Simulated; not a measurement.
Atomic mendelevium (Md); electrons: [Rn] 5f13 7s2. It is put inside a hard spherical wall of varying radius. Level of theory: scalar-relativistic Kohn-Sham, PBE, spin-unpolarised, spherical densities, finite nucleus. Computed with the in-house radial solver. Wanted, and plotted below: the pressure on the wall (left axis) and the energy above the free species (right axis).

The pressure grows from 0.0033 GPa at 12 bohr through 23 GPa at 5 bohr to 260000 GPa at 1.5 bohr, and the energy above the free species from 0.00537 eV through 6.26 eV to 2338 eV. The pressure is −dE/dV with V = 4πR³/3.

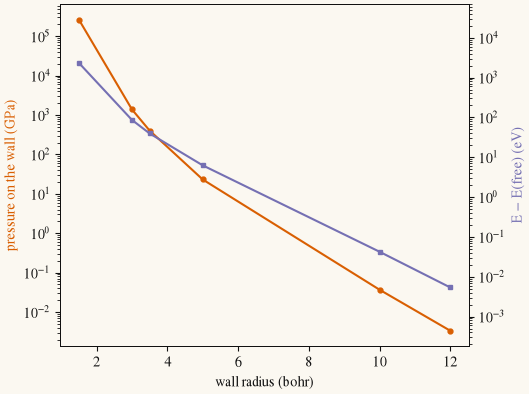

Run times: 7 timed runs behind this needed 0.2 to 0.24 s of wall time each (median 0.22 s), on one thread (processor not recorded).
